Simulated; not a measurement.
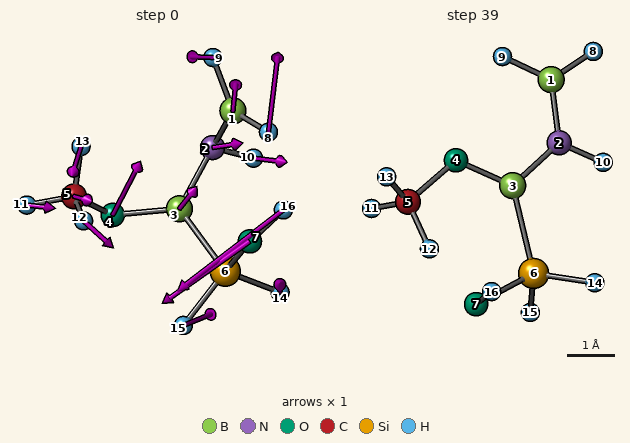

The structure of CH₉B₂NO₂Si before (left) and after (right) a relaxation, at one scale. The purple arrows give the displacements, at their true length.

The picture is a ball-and-stick view, seen face on.

The run was meant to prepare an end point of a later path (torsion) calculation, from a guessed geometry; whether the relaxed structure still is that end point isn't judged here.

Theory: RKS LDA/STO-3G. Set-up: no spin polarisation; force threshold 0.015 eV/Å; at most 40 steps.

Summarise the run.

The relaxation stopped without meeting its thresholds, so the last structure isn't shown to be converged. It used up its limit of 40 steps. After 37 accepted moves (39 points after the start) the energy has fallen by 463.6 kJ/mol. Largest force component: 4.8 eV/Å at the start, 0.02 eV/Å at the end. The line search rejected the trial steps at points 19, 35 of the run, counted from 0. The largest moves after the best rigid fit, 2.97 Å, are those of H8 and H16. Largest moves by element: H 2.97 Å, O 2.39 Å, B 1.43 Å, C 0.79 Å, N 0.77 Å, Si 0.17 Å. Among the contacts that change: B1–N2 1.580 → 1.402 Å, B3–O4 1.498 → 1.354 Å, N2–B3 1.550 → 1.467 Å, O4–C5 1.399 → 1.476 Å. Among the angles between lasting bonds that change: B1–N2–B3 109.3° → 127.4°, B1–N2–H10 105.7° → 117.3°, B3–O4–C5 109.2° → 117.0°. Among other motions, groups turn about B3–Si6 by about 100°, B3–O4 by about 85°, O4–C5 by about 65°.

Limits of the set-up: STO-3G is a minimal basis, so the numbers are rough.

Time and hardware: the LDA/STO-3G relaxation behind this (16 atoms in its input) lasted 53 s of wall time on one thread of AMD EPYC 9R45 (Zen 5), with a peak memory of 0.2 GiB. Command: `dft run input.yaml --threads 1 --pin off --max-ram 2048MiB --backend cpu --events-out ev --progress --plain --runs-dir out`. The host was shared, and the program was a development build.
